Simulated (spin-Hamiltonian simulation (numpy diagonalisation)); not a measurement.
# Mo⁵⁺: resonance fields against angle

Each point is a computed resonance of Mo⁵⁺ at 9.4 GHz for one direction of the field in the xy plane. Spin S = 1/2; g = 1.9351, 1.9611 and 1.8936 along x, y and z. Nuclei are left out.

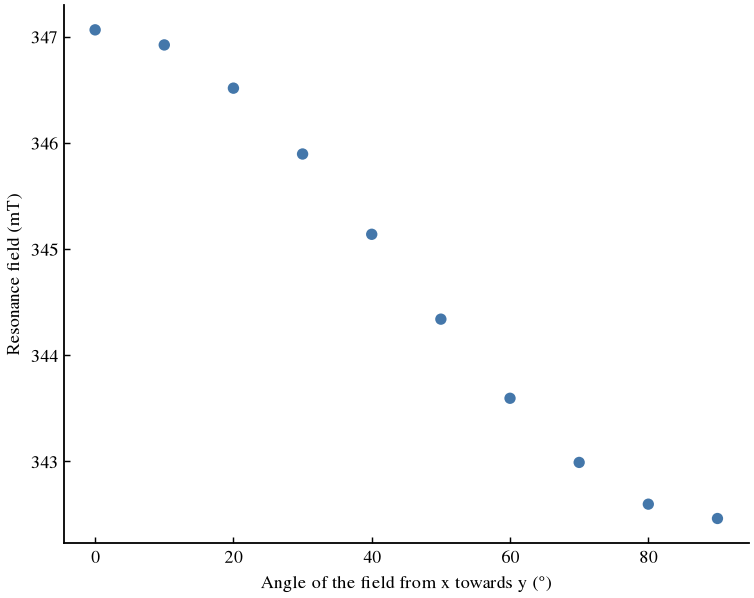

A spin 1/2 has one line at each angle. It sits at 347.1 mT with the field along x and at 342.5 mT along y, which gives g = 1.935 and 1.961 by hν = g μ_B B. In between g follows g² = gx² cos²θ + gy² sin²θ.
